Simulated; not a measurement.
# SiBr₄ (charge +1): geometry relaxation

The run: geometry relaxation of SiBr₄, charge +1, multiplicity 2. Method and program: PBE0/def2-SVP, UKS.

The geometry comes from this level: PBE0-D4/def2-TZVP. Figures and captions count atoms from 1; the log counts them from 0 in places.

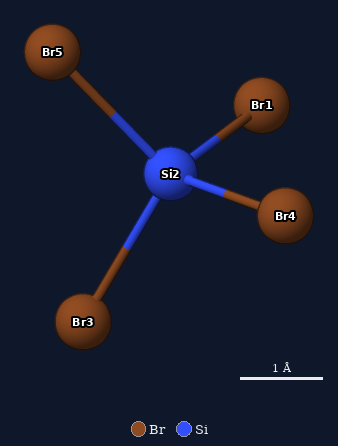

**Figure 1.** The input geometry (ball-and-stick view, seen at a tilt; atoms are numbered from 1 in the order of the input). Bond lengths as drawn: Br–Si 2.19 Å.

**Input file**
```yaml
crystal:
  periodic: [false, false, false]
  atoms:
    - {symbol: Br, position_ang: [-1.198810, 0.110360, 1.834030]}
    - {symbol: Si, position_ang: [0.000020, -0.000000, -0.000090]}
    - {symbol: Br, position_ang: [1.838650, -1.129930, 0.395130]}
    - {symbol: Br, position_ang: [-1.155230, -1.008380, -1.569210]}
    - {symbol: Br, position_ang: [0.515360, 2.027940, -0.659870]}
basis:
  gaussian:
    orbitals: def2-SVP
total_charge: 1
magnetization:
  spin_polarized: true
  initial_magnetization: 1
hamiltonian:
  xc: pbe0
relax: {}
```

Machine: 1 thread of Arm Neoverse V1, 24 GiB of memory available, shared host.

Run as:
```bash
dft run molecule.yaml --threads 1 --pin off --max-ram 3480MiB --events-out events.jsonl --progress --plain --runs-dir runs
```

**Log**
```
The last accepted step is kept in runs//last_step.txt (removed where the run ends without a failure and the disk answers)
Functional definition: PBE0
  name "PBE0"
  parameter a = 0.25
  parameter kappa = 0.804
  parameter beta = 0.06672455060314922
  exchange = (1 - a)*pbe_x(kappa = kappa, mu = beta*pi^2/3) + a*exact_x
  correlation = pbe_c(beta = beta)
1495 factors; integrals over basis functions are off by at most 1.3e-4 eV
mean field evaluation 1: about -287984.9726 eV, gradient 9.1e0 eV
mean field evaluation 2: about -287983.0904 eV, gradient 1.8e1 eV
mean field evaluation 4: about -287985.5047 eV, gradient 1.3e0 eV
mean field evaluation 8: about -287985.5284 eV, gradient 2.9e-1 eV
mean field evaluation 16: about -287985.5508 eV, gradient 4.7e-3 eV
mean field evaluation 32: about -287985.3771 eV, gradient 3.6e0 eV
mean field evaluation 64: about -287985.5508 eV, gradient 1.4e-2 eV
mean field evaluation 96: about -287985.5508 eV, gradient 1.3e-2 eV
mean field -287985.55077672 eV, -10583.2737874272 hartree, gradient 1.7e-6 eV, S^2 0.753736; 16 other end points of the search recorded, 0 dependent functions left out
the calculation of the forces begins
reference -287985.55080135 eV, -10583.2737883324 hartree; 77, 76 occupied and 69, 70 virtual orbitals, 1495 factors
relax step   1: F+E_penalty+E_count = -287985.55077672 eV  Δ(F+E_penalty+E_count) = +0.000e0 eV  max|allowed force component| = 1.093e-1 eV/Å  Δτ_max = 0.0000 Å  (394 SCF iters, accepted)
these checks for a lower state are left out or cut short: starts, cluster_reference, orbital_swaps, neighbouring_geometries, increment
1495 factors; integrals over basis functions are off by at most 1.3e-4 eV
mean field -287985.56554917 eV, -10583.2743303047 hartree, gradient 1.0e-5 eV, S^2 0.753604; 0 other end points of the search recorded, 0 dependent functions left out
[... from here on the field's lines of each further geometry are left out, up to the last ...]
relax step   2: F+E_penalty+E_count = -287985.56554917 eV  Δ(F+E_penalty+E_count) = -1.477e-2 eV  max|allowed force component| = 2.403e-2 eV/Å  Δτ_max = 0.0691 Å  (57 SCF iters, accepted)
relax step   3: F+E_penalty+E_count = -287985.56562681 eV  Δ(F+E_penalty+E_count) = -7.764e-5 eV  max|allowed force component| = 9.042e-4 eV/Å  Δτ_max = 0.0017 Å  (53 SCF iters, accepted)
relax step   4: F+E_penalty+E_count = -287985.56673945 eV  Δ(F+E_penalty+E_count) = -1.113e-3 eV  max|allowed force component| = 8.479e-2 eV/Å  Δτ_max = 0.0235 Å  (78 SCF iters, accepted)
relax step   5: F+E_penalty+E_count = -287985.56739019 eV  Δ(F+E_penalty+E_count) = -6.507e-4 eV  max|allowed force component| = 1.055e-1 eV/Å  Δτ_max = 0.0061 Å  (54 SCF iters, accepted)
relax step   6: F+E_penalty+E_count = -287985.56839485 eV  Δ(F+E_penalty+E_count) = -1.005e-3 eV  max|allowed force component| = 1.306e-1 eV/Å  Δτ_max = 0.0076 Å  (68 SCF iters, accepted)
relax step   7: F+E_penalty+E_count = -287985.56992225 eV  Δ(F+E_penalty+E_count) = -1.527e-3 eV  max|allowed force component| = 1.593e-1 eV/Å  Δτ_max = 0.0094 Å  (73 SCF iters, accepted)
relax step   8: F+E_penalty+E_count = -287985.57216397 eV  Δ(F+E_penalty+E_count) = -2.242e-3 eV  max|allowed force component| = 1.886e-1 eV/Å  Δτ_max = 0.0115 Å  (121 SCF iters, accepted)
relax step   9: F+E_penalty+E_count = -287985.57525354 eV  Δ(F+E_penalty+E_count) = -3.090e-3 eV  max|allowed force component| = 2.100e-1 eV/Å  Δτ_max = 0.0136 Å  (118 SCF iters, accepted)
relax step  10: F+E_penalty+E_count = -287985.57907085 eV  Δ(F+E_penalty+E_count) = -3.817e-3 eV  max|allowed force component| = 2.044e-1 eV/Å  Δτ_max = 0.0152 Å  (77 SCF iters, accepted)
relax step  11: F+E_penalty+E_count = -287985.58320674 eV  Δ(F+E_penalty+E_count) = -4.136e-3 eV  max|allowed force component| = 1.972e-1 eV/Å  Δτ_max = 0.0157 Å  (79 SCF iters, accepted)
relax step  12: F+E_penalty+E_count = -287985.58404329 eV  Δ(F+E_penalty+E_count) = -8.366e-4 eV  max|allowed force component| = 1.894e0 eV/Å  Δτ_max = 0.1959 Å  (62 SCF iters, accepted)
relax step  13: F+E_penalty+E_count = -287985.67217433 eV  Δ(F+E_penalty+E_count) = -8.813e-2 eV  max|allowed force component| = 1.466e0 eV/Å  Δτ_max = 0.0798 Å  (44 SCF iters, accepted)
relax step  14: F+E_penalty+E_count = -287985.74782513 eV  Δ(F+E_penalty+E_count) = -7.565e-2 eV  max|allowed force component| = 3.541e-1 eV/Å  Δτ_max = 0.0790 Å  (41 SCF iters, accepted)
relax step  15: F+E_penalty+E_count = -287985.75562874 eV  Δ(F+E_penalty+E_count) = -7.804e-3 eV  max|allowed force component| = 6.459e-2 eV/Å  Δτ_max = 0.0321 Å  (40 SCF iters, accepted)
relax step  16: F+E_penalty+E_count = -287985.75517814 eV  Δ(F+E_penalty+E_count) = +4.506e-4 eV  max|allowed force component| = 1.162e-1 eV/Å  Δτ_max = 0.0195 Å  (41 SCF iters, rejected (line search))
the calculation of the forces begins
reference -287985.75635620 eV, -10583.2813423337 hartree; 77, 76 occupied and 69, 70 virtual orbitals, 1495 factors
relax step  17: F+E_penalty+E_count = -287985.75633208 eV  Δ(F+E_penalty+E_count) = -7.033e-4 eV  max|allowed force component| = 6.887e-3 eV/Å  Δτ_max = 0.0090 Å  (37 SCF iters, accepted)
1495 factors; integrals over basis functions are off by at most 1.5e-4 eV
mean field evaluation 288: about -287985.7563 eV, gradient 3.7e-3 eV
```

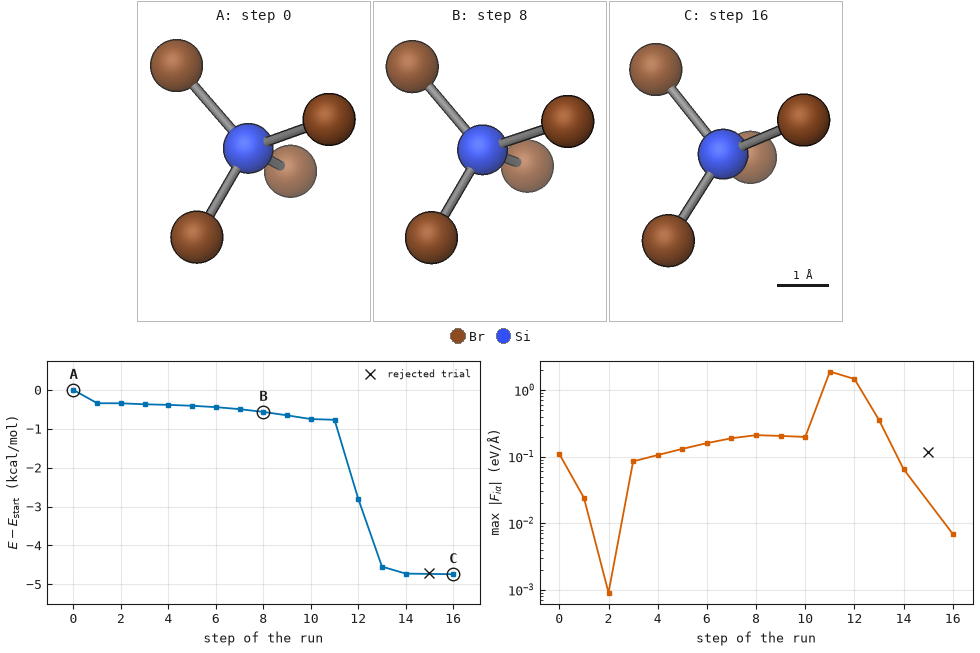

**Figure 2.** Frames of the relaxation (ball-and-stick view, seen at a tilt) above the curves, on which the letters mark them (the first geometry is step 0 here and step 1 in the log).

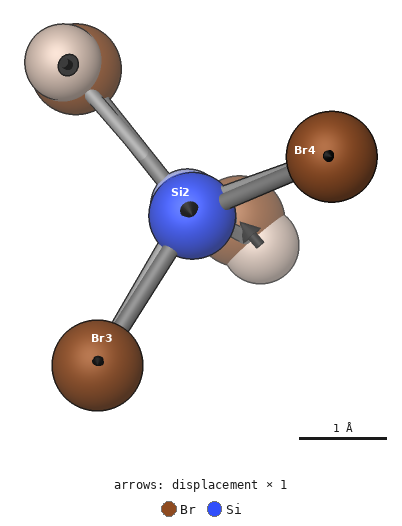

**Figure 3.** Start (faint) and end (solid) with the displacements as black arrows, at true length (ball-and-stick view, seen at a tilt). The two geometries are laid on each other by the best rigid fit. The largest moves after the best rigid fit, 0.37 Å, are those of Br1 and Br5. By element the largest moves are Br 0.37 Å, Si 0.24 Å. Among the contacts that change: Br1–Si2 2.194 → 2.274 Å, Si2–Br3 2.194 → 2.145 Å. Among the angles that change: Br1–Si2–Br5 109.5° → 81.7°, Br3–Si2–Br4 109.5° → 117.5°, Br1–Si2–Br3 109.5° → 113.1°. After 16 geometry steps the energy has fallen by 4.74 kcal/mol. The largest force component goes from 0.11 to 0.0069 eV/Å. The line search rejected the trial step at point 15 (counted from 0) and went back. (Atoms are counted from 1 in the order of the input.)

```
mean field -287985.75633208 eV, -10583.2813414471 hartree, gradient 3.0e-5 eV, S^2 0.753878; 5 other end points of the search recorded, 0 dependent functions left out
the calculation of the forces begins
reference -287985.75635620 eV, -10583.2813423337 hartree; 77, 76 occupied and 69, 70 virtual orbitals, 1495 factors
Total energy: -287985.75635620 eV, -10583.2813423337 hartree
Atom 0 at    -1.104651     0.450967     1.723824 Å, force    -0.001733    -0.002080     0.005094 eV/Å
Atom 1 at     0.066305    -0.205504    -0.111296 Å, force     0.004470    -0.002118    -0.006887 eV/Å
Atom 2 at     1.906778    -1.195693     0.372874 Å, force    -0.006625     0.005700     0.000423 eV/Å
Atom 3 at    -1.168769    -1.092827    -1.624089 Å, force     0.000023    -0.001031     0.001717 eV/Å
Atom 4 at     0.300327     2.043046    -0.361323 Å, force     0.003864    -0.000472    -0.000347 eV/Å
Dipole moment:    -0.067178     0.209369     0.114970 e Å
```

**Trajectory as extended XYZ (Å, eV, eV/Å), 17 frames, from step=1 to step=17**
```
5
Properties=species:S:1:pos:R:3:forces:R:3 step=1 energy=-287985.55078
Br   -1.1988    0.1104    1.8340   -0.1002   0.0611  -0.0200
Si    0.0000    0.0000   -0.0001    0.0005  -0.0006  -0.0006
Br    1.8386   -1.1299    0.3951    0.0652  -0.0063  -0.0990
Br   -1.1552   -1.0084   -1.5692   -0.0278  -0.1093   0.0354
Br    0.5154    2.0279   -0.6599    0.0624   0.0550   0.0842
5
Properties=species:S:1:pos:R:3:forces:R:3 step=2 energy=-287985.56555
Br   -1.2481    0.1470    1.8024    0.0160  -0.0027  -0.0204
Si    0.0000    0.0000    0.0000    0.0003  -0.0002   0.0002
Br    1.8601   -1.1222    0.3299   -0.0226   0.0131  -0.0022
Br   -1.1607   -1.0658   -1.5313    0.0136   0.0138   0.0169
Br    0.5487    2.0410   -0.6009   -0.0072  -0.0240   0.0055
5
Properties=species:S:1:pos:R:3:forces:R:3 step=3 energy=-287985.56563
Br   -1.2466    0.1463    1.8018    0.0006  -0.0002  -0.0005
Si    0.0000    0.0000    0.0000    0.0002  -0.0001   0.0000
Br    1.8587   -1.1217    0.3307   -0.0009   0.0005   0.0001
Br   -1.1599   -1.0643   -1.5310    0.0004   0.0007   0.0004
Br    0.5478    2.0397   -0.6014   -0.0004  -0.0008   0.0000
5
Properties=species:S:1:pos:R:3:forces:R:3 step=4 energy=-287985.56674
Br   -1.2457    0.1508    1.7870   -0.0238   0.0081   0.0203
Si    0.0196   -0.0088   -0.0097    0.0848  -0.0393  -0.0370
Br    1.8670   -1.1289    0.3416   -0.0355   0.0193   0.0013
Br   -1.1744   -1.0584   -1.5246   -0.0105   0.0089   0.0089
Br    0.5336    2.0452   -0.5943   -0.0150   0.0030   0.0066
5
Properties=species:S:1:pos:R:3:forces:R:3 step=5 energy=-287985.56739
Br   -1.2455    0.1524    1.7831   -0.0310   0.0102   0.0278
Si    0.0248   -0.0112   -0.0118    0.1055  -0.0502  -0.0443
Br    1.8690   -1.1308    0.3441   -0.0407   0.0221   0.0028
Br   -1.1776   -1.0564   -1.5229   -0.0172   0.0071   0.0066
Br    0.5294    2.0460   -0.5925   -0.0165   0.0108   0.0071
5
Properties=species:S:1:pos:R:3:forces:R:3 step=6 energy=-287985.56840
Br   -1.2453    0.1542    1.7783   -0.0386   0.0131   0.0344
Si    0.0312   -0.0142   -0.0147    0.1306  -0.0638  -0.0540
Br    1.8716   -1.1333    0.3473   -0.0506   0.0277   0.0030
Br   -1.1820   -1.0543   -1.5208   -0.0210   0.0092   0.0081
Br    0.5244    2.0476   -0.5901   -0.0204   0.0139   0.0086
5
Properties=species:S:1:pos:R:3:forces:R:3 step=7 energy=-287985.56992
Br   -1.2450    0.1566    1.7724   -0.0469   0.0168   0.0418
Si    0.0391   -0.0180   -0.0182    0.1593  -0.0812  -0.0643
Br    1.8749   -1.1362    0.3512   -0.0625   0.0346   0.0029
Br   -1.1873   -1.0517   -1.5183   -0.0253   0.0114   0.0094
Br    0.5182    2.0493   -0.5870   -0.0247   0.0183   0.0101
5
Properties=species:S:1:pos:R:3:forces:R:3 step=8 energy=-287985.57216
Br   -1.2445    0.1599    1.7652   -0.0553   0.0216   0.0500
Si    0.0486   -0.0228   -0.0225    0.1886  -0.1026  -0.0749
Br    1.8788   -1.1398    0.3558   -0.0753   0.0426   0.0025
Br   -1.1935   -1.0485   -1.5154   -0.0290   0.0142   0.0106
Br    0.5105    2.0512   -0.5831   -0.0290   0.0243   0.0118
5
Properties=species:S:1:pos:R:3:forces:R:3 step=9 energy=-287985.57525
Br   -1.2438    0.1644    1.7569   -0.0618   0.0280   0.0585
Si    0.0597   -0.0289   -0.0275    0.2100  -0.1281  -0.0852
Br    1.8835   -1.1441    0.3610   -0.0864   0.0504   0.0015
Br   -1.2005   -1.0446   -1.5123   -0.0295   0.0176   0.0117
Br    0.5011    2.0532   -0.5782   -0.0321   0.0322   0.0134
5
Properties=species:S:1:pos:R:3:forces:R:3 step=10 energy=-287985.57907
Br   -1.2424    0.1709    1.7482   -0.0617   0.0372   0.0664
Si    0.0716   -0.0364   -0.0332    0.2044  -0.1573  -0.0962
Br    1.8885   -1.1489    0.3666   -0.0893   0.0553   0.0006
Br   -1.2076   -1.0406   -1.5098   -0.0213   0.0222   0.0135
Br    0.4898    2.0550   -0.5719   -0.0320   0.0426   0.0157
5
Properties=species:S:1:pos:R:3:forces:R:3 step=11 energy=-287985.58321
Br   -1.2392    0.1810    1.7407   -0.0478   0.0533   0.0723
Si    0.0826   -0.0458   -0.0395    0.1452  -0.1972  -0.1136
Br    1.8931   -1.1539    0.3717   -0.0752   0.0541   0.0014
Br   -1.2132   -1.0373   -1.5097    0.0048   0.0307   0.0187
Br    0.4767    2.0560   -0.5632   -0.0270   0.0591   0.0213
5
Properties=species:S:1:pos:R:3:forces:R:3 step=12 energy=-287985.58404
Br   -1.1882    0.3246    1.6702    0.4094   0.2555  -0.0371
Si    0.1938   -0.1685   -0.1177   -1.8943   0.1699  -0.4909
Br    1.9406   -1.2066    0.4260    0.6349  -0.2860   0.0855
Br   -1.2663   -1.0114   -1.5329    0.7809   0.0573   0.1937
Br    0.3200    2.0619   -0.4457    0.0691  -0.1967   0.2488
5
Properties=species:S:1:pos:R:3:forces:R:3 step=13 energy=-287985.67217
Br   -1.1644    0.3930    1.6947    0.3356   0.1113  -0.1448
Si    0.1564   -0.1739   -0.1128   -1.4657  -0.1241  -0.5067
Br    1.9301   -1.2183    0.3917    0.3686  -0.1122   0.0669
Br   -1.2284   -1.0663   -1.5767    0.7211   0.2740   0.4379
Br    0.3063    2.0655   -0.3970    0.0404  -0.1491   0.1468
5
Properties=species:S:1:pos:R:3:forces:R:3 step=14 energy=-287985.74783
Br   -1.1253    0.4599    1.7101    0.0320  -0.0262   0.0568
Si    0.0840   -0.1909   -0.1052   -0.2745  -0.3541  -0.2811
Br    1.9163   -1.2086    0.3563   -0.0338   0.0669   0.0350
Br   -1.1750   -1.1053   -1.6136    0.2267   0.1782   0.2359
Br    0.2999    2.0448   -0.3476    0.0497   0.1351  -0.0465
5
Properties=species:S:1:pos:R:3:forces:R:3 step=15 energy=-287985.75563
Br   -1.0987    0.4565    1.7277    0.0139  -0.0394  -0.0534
Si    0.0672   -0.2079   -0.1189   -0.0646   0.0491   0.0644
Br    1.9041   -1.1940    0.3770    0.0301  -0.0222  -0.0061
Br   -1.1695   -1.0965   -1.6300    0.0104   0.0101   0.0189
Br    0.2969    2.0419   -0.3559    0.0102   0.0025  -0.0237
5
Properties=species:S:1:pos:R:3:forces:R:3 step=16 energy=-287985.75518 accepted=F
Br   -1.1066    0.4446    1.7289   -0.0241   0.0388   0.0341
Si    0.0594   -0.2024   -0.1019    0.0384  -0.0524  -0.1162
Br    1.9030   -1.1919    0.3679    0.0186  -0.0092   0.0262
Br   -1.1637   -1.0921   -1.6251   -0.0108   0.0118   0.0241
Br    0.3079    2.0418   -0.3698   -0.0221   0.0110   0.0317
5
Properties=species:S:1:pos:R:3:forces:R:3 step=17 energy=-287985.75633
Br   -1.1047    0.4510    1.7238   -0.0017  -0.0021   0.0051
Si    0.0663   -0.2055   -0.1113    0.0045  -0.0021  -0.0069
Br    1.9068   -1.1957    0.3729   -0.0066   0.0057   0.0004
Br   -1.1688   -1.0928   -1.6241    0.0000  -0.0010   0.0017
Br    0.3003    2.0430   -0.3613    0.0039  -0.0005  -0.0003
```

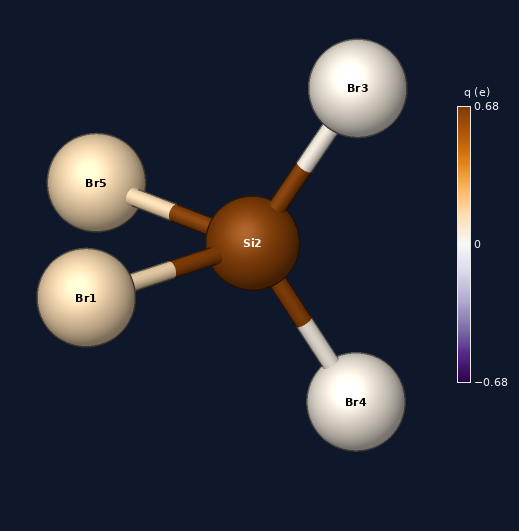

**Figure 4.** Mulliken charges, as the colour of each atom (ball-and-stick view, seen at a tilt; atoms are numbered from 1 in the order of the input). By element: Br +0.04 to +0.14 and Si +0.65 e.

**Results in brief**

| quantity | value |
| --- | --- |
| outcome | converged |
| total energy | −10583.281342 hartree |
| basis functions | 146 |
| largest force | 0.009 eV/Å |
| ⟨S²⟩ | 0.754 |
| SCF solution under orbital rotations | stable |
| wall time | 15 min |
| peak memory | 1 GiB |
